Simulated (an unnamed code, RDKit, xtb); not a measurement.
# C5H10F2O: which of the isomers drawn lies lowest?

Which of a sample of isomers of C5H10F2O is the most stable in the gas at 298.15 K, and what are its properties? The sample is small against all isomers, and the most stable one of this formula need not be in it.

Plan: many cheap relaxations first (GFN2-xTB), then density-functional screening, relaxation at PBE0-D3(BJ)/def2-SVP, vibrations (at GFN2-xTB) and a final energy. The numbers are computed, not measured.

## Step 1: Possible bonding patterns

Isomers were taken from a list of plausible structures; this is a sample, not all of them. That gives 14 candidates.

```csv
label,SMILES,spin
c007,CC(C)COC(F)F,singlet
c165,CCO[C@H](C)C(F)F,singlet
c187,COC(C)(C)C(F)F,singlet
c191,CC(C)(F)[C@H](O)CF,singlet
c287,COCCC(C)(F)F,singlet
c568,CO[C@@H](CF)[C@@H](C)F,singlet
c581,COC[C@H](C)C(F)F,singlet
c691,CC(C)(C)OC(F)F,singlet
c766,COC[C@@H](F)[C@@H](C)F,singlet
c858,CCOC(F)(F)CC,singlet
c909,CO[C@H](C)CC(F)F,singlet
c955,CCO[C@H](F)CCF,singlet
c971,CC[C@H](OC)C(F)F,singlet
c977,OC(CCF)CCF,singlet
```

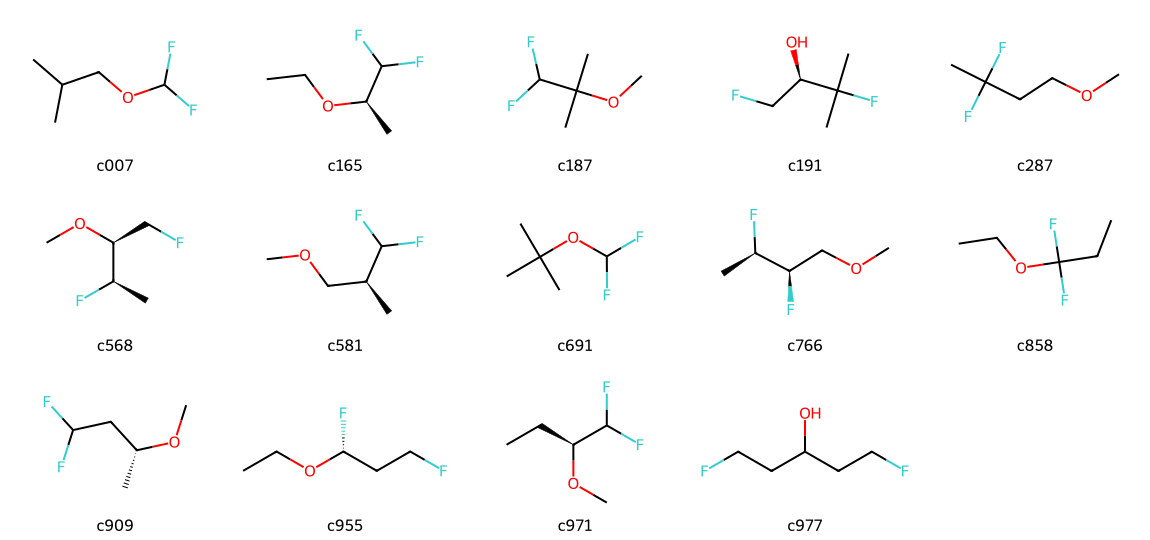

Structural formulas of the candidates.

Candidates are built by distance geometry, with a force field where one applies, in up to four conformers (letters a to d).

## Step 2: Search with GFN2-xTB

All 53 starts are relaxed the same way. One of them, c287b (taken from a list of plausible isomers, embedded by distance geometry and MMFF94), in full:

File start.xyz:

```xyz
18
c287b
C      3.001853     1.346852     0.040597
C      0.847171     0.570832    -0.700592
C     -0.423071    -0.028695    -0.205141
C     -1.342740     0.902043     0.590051
C     -0.799222     1.468528     1.866225
F     -1.708358     1.878441    -0.224633
F     -2.483451     0.252175     0.876294
O      1.754803     0.786285     0.401300
H      3.456086     0.754353    -0.729331
H      2.804118     2.342656    -0.371829
H      3.625570     1.391440     0.908848
H      0.656666     1.569776    -1.110986
H      1.299950    -0.026601    -1.445919
H     -0.217897    -0.941038     0.417221
H     -0.975039    -0.400673    -1.127614
H     -0.406204     0.631692     2.512055
H     -1.584440     2.028133     2.379142
H      0.022415     2.204046     1.670951
```

The run is started by

```console
$ xtb start.xyz --gfn 2 --opt
```

Output (excerpt; [...] marks lines left out):

```text
* xtb version 6.7.1
[...]
          :  # basis functions                  42          :
[...]
          :  # electrons                        50          :
[...]
          :  Hamiltonian                  GFN2-xTB          :
[...]
          :  net charge                          0          :
          :  unpaired electrons                  0          :
[...]
   *** convergence criteria satisfied after 10 iterations ***
[...]
   *** GEOMETRY OPTIMIZATION CONVERGED AFTER 16 ITERATIONS ***
[...]
   *** convergence criteria satisfied after 3 iterations ***
[...]
         ::                     SUMMARY                     ::
         :::::::::::::::::::::::::::::::::::::::::::::::::::::
         :: total energy             -29.343181014354 Eh    ::
         :: gradient norm              0.000523763700 Eh/a0 ::
         :: HOMO-LUMO gap             11.167174209980 eV    ::
         ::.................................................::
         :: SCC energy               -29.582485582256 Eh    ::
         :: -> isotropic ES            0.047946677240 Eh    ::
         :: -> anisotropic ES          0.001450251915 Eh    ::
         :: -> anisotropic XC         -0.005289404246 Eh    ::
         :: -> dispersion             -0.010292637788 Eh    ::
         :: repulsion energy           0.239304567902 Eh    ::
         :: add. restraining           0.000000000000 Eh    ::
         :: total charge               0.000000000000 e     ::
         :::::::::::::::::::::::::::::::::::::::::::::::::::::
[...]
        25        2.0000           -0.4131351             -11.2420 (HOMO)
        26                         -0.0027490              -0.0748 (LUMO)
[...]
     #   Z          covCN         q      C6AA      α(0)
     1   6          3.655     0.039    20.215     6.455
     2   6          3.706     0.084    19.315     6.283
     3   6          3.803    -0.082    22.057     6.686
     4   6          3.518     0.330    16.772     6.041
     5   6          3.755    -0.133    23.109     6.854
     6   9          0.788    -0.243    11.690     4.039
     7   9          0.789    -0.245    11.713     4.043
     8   8          1.701    -0.314    19.242     5.922
     9   1          0.924     0.031     2.571     2.508
    10   1          0.924     0.031     2.568     2.506
    11   1          0.925     0.062     2.179     2.308
    12   1          0.923     0.038     2.475     2.460
    13   1          0.923     0.030     2.586     2.515
    14   1          0.925     0.075     2.029     2.227
[...]
     #   Z sym  total        # sym  WBO       # sym  WBO       # sym  WBO
 ---------------------------------------------------------------------------
     1   6      3.951 --     8      0.995    11      0.980    10      0.977
                             9      0.977
     2   6      3.958 --     3      1.004     8      0.985    13      0.967
                            12      0.966
     3   6      3.992 --     2      1.004     4      0.975    15      0.971
                            14      0.970
     4   6      3.843 --     5      0.994     3      0.975     6      0.926
                             7      0.922
     5   6      3.984 --     4      0.994    16      0.980    17      0.980
                            18      0.974
     6   9      1.027 --     4      0.926
     7   9      1.023 --     4      0.922
     8   8      2.073 --     1      0.995     2      0.985
[...]
molecular dipole:
                 x           y           z       tot (Debye)
 q only:        1.165      -0.122       0.044
   full:        1.292      -0.120      -0.116       3.312
molecular quadrupole (traceless):
[...]
          | TOTAL ENERGY              -29.343181014354 Eh   |
          | GRADIENT NORM               0.000523763700 Eh/α |
          | HOMO-LUMO GAP              11.167174209980 eV   |
           -------------------------------------------------
[...]
```

## Step 3: Distinct minima at GFN2-xTB

53 of the 53 relaxations converged. 53 distinct structures remain, the lowest 22 here:

```csv
label,start,SMILES after,spin,energy (kcal/mol)
c858a,drawn,CCOC(F)(F)CC,singlet,0.0
c858c,drawn,CCOC(F)(F)CC,singlet,0.0
c858d,drawn,CCOC(F)(F)CC,singlet,0.1
c858b,drawn,CCOC(F)(F)CC,singlet,0.3
c691a,drawn,CC(C)(C)OC(F)F,singlet,4.3
c007d,drawn,CC(C)COC(F)F,singlet,7.8
c007c,drawn,CC(C)COC(F)F,singlet,8.7
c007a,drawn,CC(C)COC(F)F,singlet,8.7
c007b,drawn,CC(C)COC(F)F,singlet,9.0
c955a,drawn,CCO[C@H](F)CCF,singlet,11.7
c955c,drawn,CCO[C@H](F)CCF,singlet,12.0
c191a,drawn,CC(C)(F)[C@H](O)CF,singlet,12.0
c955d,drawn,CCO[C@H](F)CCF,singlet,12.0
c191c,drawn,CC(C)(F)[C@H](O)CF,singlet,12.4
c287b,drawn,COCCC(C)(F)F,singlet,12.8
c955b,drawn,CCO[C@H](F)CCF,singlet,12.8
c287a,drawn,COCCC(C)(F)F,singlet,13.4
c287c,drawn,COCCC(C)(F)F,singlet,13.5
c287d,drawn,COCCC(C)(F)F,singlet,13.8
c191b,drawn,CC(C)(F)[C@H](O)CF,singlet,14.3
c191d,drawn,CC(C)(F)[C@H](O)CF,singlet,14.4
c187a,drawn,COC(C)(C)C(F)F,singlet,14.6
```

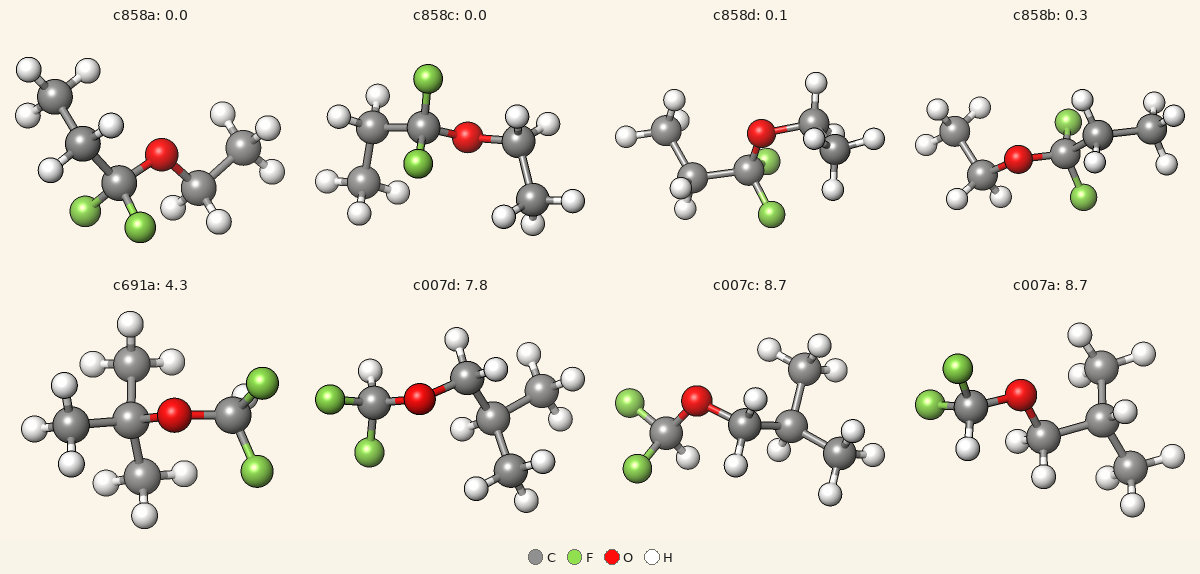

The 8 lowest minima that did not fall apart, with their GFN2-xTB energies in kcal/mol.

## Step 4: Second filter: single points

A choice of the minima (the low ones first, few conformers of a pattern, up to a cap) and the lowest that fell apart get a single point at r2SCAN-D4/def2-SVP on the tight-binding geometry, and one at HF/STO-3G for comparison. The lowest singlets are also tried as triplets at the same geometry (label ending in t). Within 30 kcal/mol but not screened, among others: c858d, c858b, c007a, c007b, c955d, c955b, c287c, c287d, c191b, c191d and 27 more. The first, c858a:

File input.yaml:

```yaml
crystal:
  periodic: [false, false, false]
  atoms:
    - {symbol: C, position_ang: [1.299595, 2.903660, -1.395524]}
    - {symbol: C, position_ang: [1.450605, 1.397578, -1.486521]}
    - {symbol: C, position_ang: [0.504413, -0.528700, -0.506915]}
    - {symbol: C, position_ang: [-0.519976, -1.042229, 0.493975]}
    - {symbol: C, position_ang: [-1.928255, -0.608159, 0.109420]}
    - {symbol: F, position_ang: [1.750974, -1.024043, -0.183499]}
    - {symbol: F, position_ang: [0.277865, -1.083581, -1.745477]}
    - {symbol: O, position_ang: [0.516957, 0.806567, -0.565501]}
    - {symbol: H, position_ang: [1.507924, 3.238112, -0.383318]}
    - {symbol: H, position_ang: [1.994571, 3.380318, -2.080419]}
    - {symbol: H, position_ang: [0.285314, 3.192669, -1.655680]}
    - {symbol: H, position_ang: [2.465336, 1.087177, -1.213545]}
    - {symbol: H, position_ang: [1.228359, 1.040870, -2.498293]}
    - {symbol: H, position_ang: [-0.437225, -2.129738, 0.515048]}
    - {symbol: H, position_ang: [-0.241389, -0.644530, 1.469951]}
    - {symbol: H, position_ang: [-2.182868, -0.986768, -0.877380]}
    - {symbol: H, position_ang: [-1.993906, 0.476388, 0.095322]}
    - {symbol: H, position_ang: [-2.643714, -0.997218, 0.828591]}
basis:
  gaussian: {orbitals: def2-SVP}
hamiltonian: {xc: {name: r2SCAN}, dispersion: d4}
magnetization: {spin_polarized: false}
scf: {lower_state_search: off}
```

The run is started by

```console
$ dft run input.yaml --threads 4 --pin off --max-ram 7830MiB --events-out events.jsonl --progress --plain --runs-dir runs
```

Output (excerpt; [...] marks lines left out):

```text
Warning: RAYON_NUM_THREADS=4 ignored (pool sized by the plan → 4); use --threads N
Functional definition: r2SCAN
  name "r2SCAN"
[...]
1809 factors; their error is unknown
[...]
mean field -12813.36649911 eV, -470.8825336304 hartree, gradient 4.2e-6 eV, S^2 0.000000; 0 other end points of the search recorded, 0 dependent functions left out
reference -12813.36651075 eV, -470.8825340581 hartree; 33, 33 occupied and 129, 129 virtual orbitals, 1809 factors
Total energy: -12813.46260758 eV, -470.8860655515 hartree
Checks for a lower state left out: stability, starts, cluster_reference, orbital_swaps, neighbouring_geometries, increment
```

Wall time 2.6 s (4 threads of Arm Neoverse V1, shared host); peak memory 0.22 GiB.

Relative energies in kcal/mol, each column from its lowest structure that stays in one piece:

```csv
label,SMILES,spin,GFN2-xTB,HF/STO-3G,r2SCAN-D4/def2-SVP
c858a,CCOC(F)(F)CC,singlet,0.0,0.0,0.0
c858c,CCOC(F)(F)CC,singlet,0.0,0.8,0.2
c691a,CC(C)(C)OC(F)F,singlet,4.3,7.7,5.9
c007d,CC(C)COC(F)F,singlet,7.8,8.5,9.9
c007c,CC(C)COC(F)F,singlet,8.7,8.8,10.9
c191c,CC(C)(F)[C@H](O)CF,singlet,12.4,22.8,14.5
c287b,COCCC(C)(F)F,singlet,12.8,10.8,15.1
c191a,CC(C)(F)[C@H](O)CF,singlet,12.0,22.6,15.5
c287a,COCCC(C)(F)F,singlet,13.4,10.4,16.0
c955a,CCO[C@H](F)CCF,singlet,11.7,15.2,18.8
c187a,COC(C)(C)C(F)F,singlet,14.6,15.8,18.8
c165c,CCO[C@H](C)C(F)F,singlet,15.5,14.7,19.1
c187c,COC(C)(C)C(F)F,singlet,15.3,15.6,19.2
c909a,CO[C@H](C)CC(F)F,singlet,14.7,14.1,19.4
c955c,CCO[C@H](F)CCF,singlet,12.0,16.4,19.8
c909b,CO[C@H](C)CC(F)F,singlet,15.5,15.0,20.4
c691at,CC(C)(C)OC(F)F,triplet,–,–,201.7
c858at,CCOC(F)(F)CC,triplet,–,–,208.6
```

## Step 5: Third filter: density-functional geometries

6 candidates are relaxed at PBE0-D3(BJ)/def2-SVP (chosen among the lowest in one piece, one conformer a pattern). The first, c858a:

File input.yaml:

```yaml
crystal:
  periodic: [false, false, false]
  atoms:
    - symbol: C
      position_ang: [1.299595, 2.903660, -1.395524]
    - symbol: C
      position_ang: [1.450605, 1.397578, -1.486521]
    - symbol: C
      position_ang: [0.504413, -0.528700, -0.506915]
    - symbol: C
      position_ang: [-0.519976, -1.042229, 0.493975]
    - symbol: C
      position_ang: [-1.928255, -0.608159, 0.109420]
    - symbol: F
      position_ang: [1.750974, -1.024043, -0.183499]
    - symbol: F
      position_ang: [0.277865, -1.083581, -1.745477]
    - symbol: O
      position_ang: [0.516957, 0.806567, -0.565501]
    - symbol: H
      position_ang: [1.507924, 3.238112, -0.383318]
    - symbol: H
      position_ang: [1.994571, 3.380318, -2.080419]
    - symbol: H
      position_ang: [0.285314, 3.192669, -1.655680]
    - symbol: H
      position_ang: [2.465336, 1.087177, -1.213545]
    - symbol: H
      position_ang: [1.228359, 1.040870, -2.498293]
    - symbol: H
      position_ang: [-0.437225, -2.129738, 0.515048]
    - symbol: H
      position_ang: [-0.241389, -0.644530, 1.469951]
    - symbol: H
      position_ang: [-2.182868, -0.986768, -0.877380]
    - symbol: H
      position_ang: [-1.993906, 0.476388, 0.095322]
    - symbol: H
      position_ang: [-2.643714, -0.997218, 0.828591]
basis:
  gaussian: {orbitals: def2-SVP}
hamiltonian: {xc: pbe0, dispersion: d3bj}
scf: {lower_state_search: "off"}
relax: {f_tol: 0.006}
```

The run is started by

```console
$ dft run input.yaml --threads 4 --pin off --max-ram 7830MiB --events-out events.jsonl --progress --plain --runs-dir runs
```

Output (excerpt; [...] marks lines left out):

```text
Warning: RAYON_NUM_THREADS=4 ignored (pool sized by the plan → 4); use --threads N
[...]
Functional definition: PBE0
  name "PBE0"
[...]
1808 factors; integrals over basis functions are off by at most 3.2e-4 eV
[...]
mean field -12806.36101067 eV, -470.6250866787 hartree, gradient 6.3e-6 eV, S^2 0.000000; 0 other end points of the search recorded, 0 dependent functions left out
[...]
reference -12806.36104171 eV, -470.6250878195 hartree; 33, 33 occupied and 129, 129 virtual orbitals, 1808 factors
relax step   1: F+E_penalty+E_count = -12806.65912347 eV  Δ(F+E_penalty+E_count) = +0.000e0 eV  max|allowed force component| = 1.139e0 eV/Å  Δτ_max = 0.0000 Å  (16 SCF iters, accepted)
[...]
relax step   6: F+E_penalty+E_count = -12806.71222498 eV  Δ(F+E_penalty+E_count) = -2.752e-5 eV  max|allowed force component| = 6.098e-3 eV/Å  Δτ_max = 0.0030 Å  (13 SCF iters, accepted)
[...]
Atom 9 at     1.991705     3.388401    -2.077387 Å, force    -0.000252    -0.000139     0.000133 eV/Å
Atom 10 at     0.269050     3.191104    -1.657168 Å, force     0.000171    -0.000003    -0.000008 eV/Å
Atom 11 at     2.473487     1.082182    -1.217347 Å, force     0.000691     0.000109    -0.000633 eV/Å
Atom 12 at     1.241575     1.031825    -2.503047 Å, force    -0.000605    -0.000180     0.000118 eV/Å
Atom 13 at    -0.426284    -2.128799     0.508094 Å, force    -0.000851    -0.000320     0.000215 eV/Å
Atom 14 at    -0.221461    -0.647674     1.459664 Å, force     0.000089    -0.000008     0.000359 eV/Å
Atom 15 at    -2.211944    -0.986779    -0.878170 Å, force    -0.000287     0.000051     0.000154 eV/Å
Atom 16 at    -2.006998     0.492370     0.088736 Å, force    -0.000145     0.000262    -0.000063 eV/Å
Atom 17 at    -2.650501    -0.986633     0.847001 Å, force     0.000129    -0.000336    -0.000046 eV/Å
Dipole moment:    -0.079304     0.223523     0.040661 e Å
Checks for a lower state left out: stability, starts, cluster_reference, orbital_swaps, neighbouring_geometries, increment
```

It took 21 s on 4 threads of Arm Neoverse V1, shared host; peak memory 0.45 GiB.

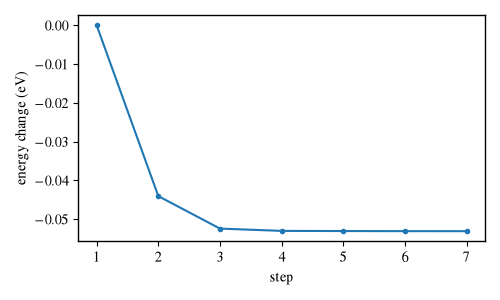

Energy along the run, all evaluated steps.

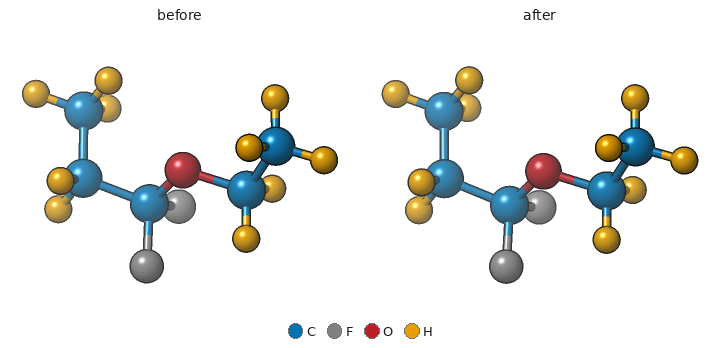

Before and after, at one scale.

After the run. Some bond lengths: C1–C2 1.507 Å, C3–C4 1.508 Å, C4–C5 1.517 Å, C3–F6 1.362 Å, C3–F7 1.365 Å, C2–O8 1.425 Å, C3–O8 1.349 Å, C1–H9 1.100 Å, C1–H10 1.100 Å, C1–H11 1.100 Å, C2–H12 1.102 Å, C2–H13 1.102 Å, C4–H14 1.100 Å, C4–H15 1.100 Å, C5–H16 1.100 Å, C5–H17 1.099 Å. Some angles: C1–C2–O8 107.9°, C3–C4–C5 113.1°, C4–C3–F6 110.0°, C4–C3–F7 110.3°, C4–C3–O8 110.9°, F6–C3–F7 104.7°, F6–C3–O8 110.5°, F7–C3–O8 110.3°, C2–O8–C3 116.8°, C1–C2–H12 111.3°.

## Step 6: The relaxed candidates

```csv
label,spin,r2SCAN-D4/def2-SVP (kcal/mol),"PBE0-D3(BJ)/def2-SVP, relaxed (kcal/mol)",time
c858a,singlet,0.0,0.0,21 s
c691a,singlet,5.9,5.7,25 s
c007d,singlet,9.9,8.5,24 s
c191c,singlet,14.5,13.4,29 s
c287b,singlet,15.1,14.3,28 s
c955a,singlet,18.8,17.5,21 s
```

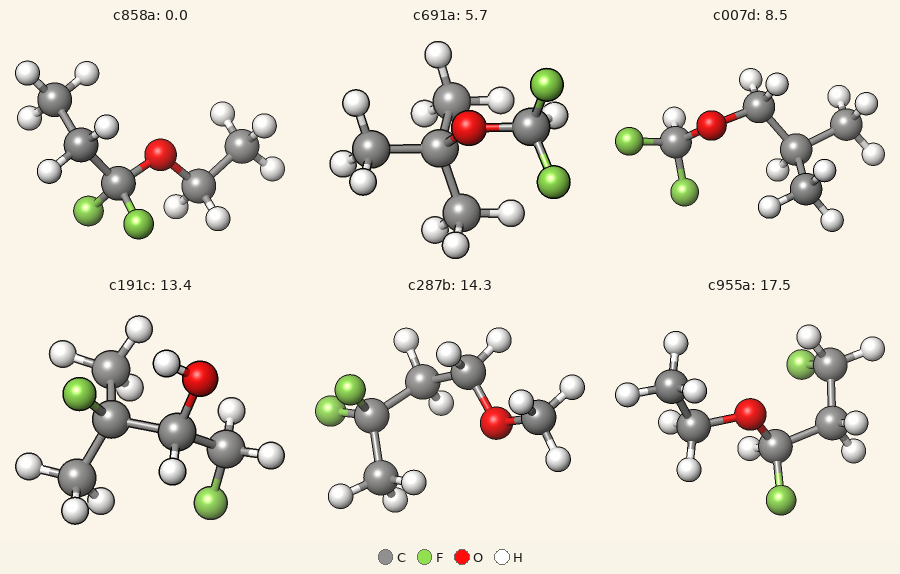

The relaxed structures, with energies at PBE0-D3(BJ)/def2-SVP in kcal/mol.

## Step 7: Vibrations and thermal terms

The lowest few in one piece go on as finalists (c191c, c287b, c955a drop out). In this search the thermal terms come from GFN2-xTB at its own nearest minimum. The first, c858a:

File start.xyz:

```xyz
18
c858a
C      1.292652     2.889628    -1.390437
C      1.450155     1.394111    -1.483259
C      0.518373    -0.548255    -0.511079
C     -0.517284    -1.032748     0.472308
C     -1.927630    -0.603764     0.112745
F      1.748350    -1.017012    -0.160224
F      0.284437    -1.079621    -1.746362
O      0.527592     0.799522    -0.575062
H      1.499305     3.240515    -0.368769
H      1.991705     3.388401    -2.077387
H      0.269050     3.191104    -1.657168
H      2.473487     1.082182    -1.217347
H      1.241575     1.031825    -2.503047
H     -0.426284    -2.128799     0.508094
H     -0.221461    -0.647674     1.459664
H     -2.211944    -0.986779    -0.878170
H     -2.006998     0.492370     0.088736
H     -2.650501    -0.986633     0.847001
```

The run is started by

```console
$ xtb start.xyz --gfn 2 --ohess tight
```

Output (excerpt; [...] marks lines left out):

```text
* xtb version 6.7.1
[...]
          :  # basis functions                  42          :
[...]
          :  # electrons                        50          :
[...]
          :  Hamiltonian                  GFN2-xTB          :
[...]
          :  net charge                          0          :
          :  unpaired electrons                  0          :
[...]
   *** convergence criteria satisfied after 10 iterations ***
[...]
   *** GEOMETRY OPTIMIZATION CONVERGED AFTER 7 ITERATIONS ***
[...]
   *** convergence criteria satisfied after 3 iterations ***
[...]
         ::                     SUMMARY                     ::
         :::::::::::::::::::::::::::::::::::::::::::::::::::::
         :: total energy             -29.363514943087 Eh    ::
         :: gradient norm              0.000088343932 Eh/a0 ::
         :: HOMO-LUMO gap             11.556537618715 eV    ::
         ::.................................................::
         :: SCC energy               -29.610762030383 Eh    ::
         :: -> isotropic ES            0.053005612229 Eh    ::
         :: -> anisotropic ES         -0.001687188931 Eh    ::
         :: -> anisotropic XC         -0.005169904855 Eh    ::
         :: -> dispersion             -0.009867462214 Eh    ::
         :: repulsion energy           0.247247087296 Eh    ::
         :: add. restraining           0.000000000000 Eh    ::
         :: total charge               0.000000000000 e     ::
         :::::::::::::::::::::::::::::::::::::::::::::::::::::
[...]
        25        2.0000           -0.4387394             -11.9387 (HOMO)
        26                         -0.0140445              -0.3822 (LUMO)
[...]
molecular dipole:
                 x           y           z       tot (Debye)
 q only:       -0.484       0.745       0.250
   full:       -0.403       0.660       0.237       2.057
molecular quadrupole (traceless):
[...]
          | TOTAL ENERGY              -29.363514943088 Eh   |
          | TOTAL ENTHALPY            -29.207293973010 Eh   |
          | TOTAL FREE ENERGY         -29.252772489189 Eh   |
          | GRADIENT NORM               0.000088350580 Eh/α |
[...]
```

## Step 8: Zero-point energy and free-energy terms

As xtb prints them, at 298.15 K, with its own treatment of low modes:

```csv
label,SMILES,spin,lowest mode (cm⁻¹),zero-point (kcal/mol),G − E (kcal/mol)
c858a,CCOC(F)(F)CC,singlet,43,91.3,69.5
c691a,CC(C)(C)OC(F)F,singlet,46,91.2,69.6
c007d,CC(C)COC(F)F,singlet,43,92.0,70.2
```

(Continued in part 2 of 2.)
